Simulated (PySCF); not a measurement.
```yaml
atoms:
  - { symbol: F, position_ang: [1.1056, 1.5028, 0.7929] }
  - { symbol: C, position_ang: [1.6947, 0.2635, 0.7100] }
  - { symbol: C, position_ang: [0.7718, -0.7346, 0.0043] }
  - { symbol: C, position_ang: [0.3198, -0.1831, -1.3543] }
  - { symbol: Si, position_ang: [-1.1780, 0.9184, -0.9549] }
  - { symbol: F, position_ang: [-2.3880, 0.5728, -1.9714] }
  - { symbol: C, position_ang: [-1.4857, 0.0934, 0.7338] }
  - { symbol: C, position_ang: [-0.4512, -0.9700, 0.8523] }
  - { symbol: S, position_ang: [-0.6016, -2.2795, 1.7967] }
  - { symbol: H, position_ang: [2.6236, 0.3972, 0.1476] }
  - { symbol: H, position_ang: [1.9173, -0.0553, 1.7330] }
  - { symbol: H, position_ang: [1.3390, -1.6651, -0.0946] }
  - { symbol: H, position_ang: [1.1460, 0.3177, -1.8541] }
  - { symbol: H, position_ang: [0.0117, -1.0118, -1.9933] }
  - { symbol: H, position_ang: [-1.0264, 2.3559, -0.9887] }
  - { symbol: H, position_ang: [-2.4807, -0.3222, 0.8901] }
  - { symbol: H, position_ang: [-1.3248, 0.8119, 1.5407] }
```

Geometry: GFN2-xTB.

Theory: PySCF, PBE0/pcSseg-1, SCF density, gas phase, non-relativistic.

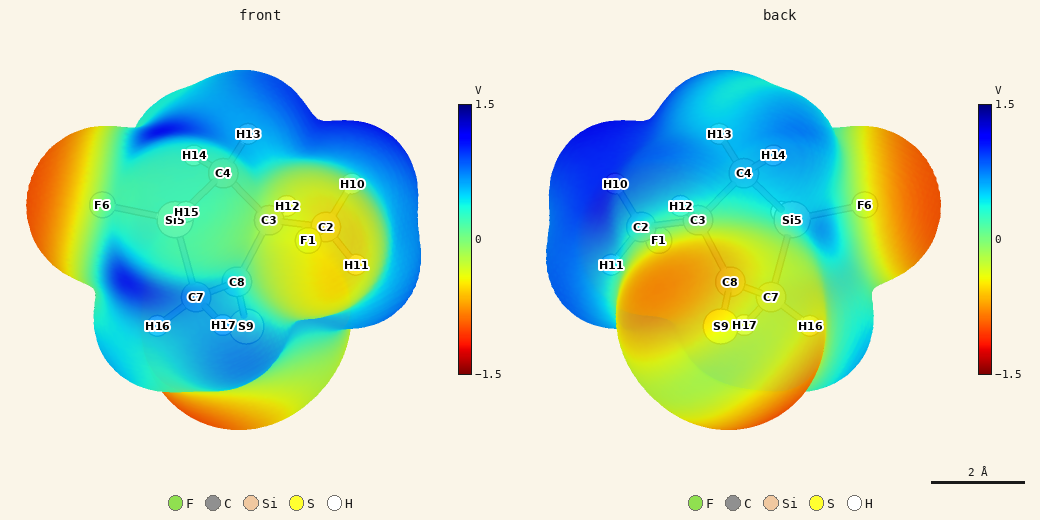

C5H8F2SSi. The molecular electrostatic potential painted on the density surface at 0.001 e/bohr³, seen from the front and from behind; the colour scale runs from red (negative) to blue (positive).

Which sites attract a positive test charge, and which a negative one?

A positive charge is drawn to the negative regions and a negative charge to the positive ones. The most negative region (about −1.0 V) lies over F6 and S9, the most positive (about +1.1 V) over C2, Si5 and H10.

Cost: the PBE0/pcSseg-1 NMR shielding run behind this (17 atoms in its input) took 97 s (wall time) on one thread of Arm Neoverse N1, with a peak memory of 0.92 GiB. The host was shared with other jobs, which can slow a run.
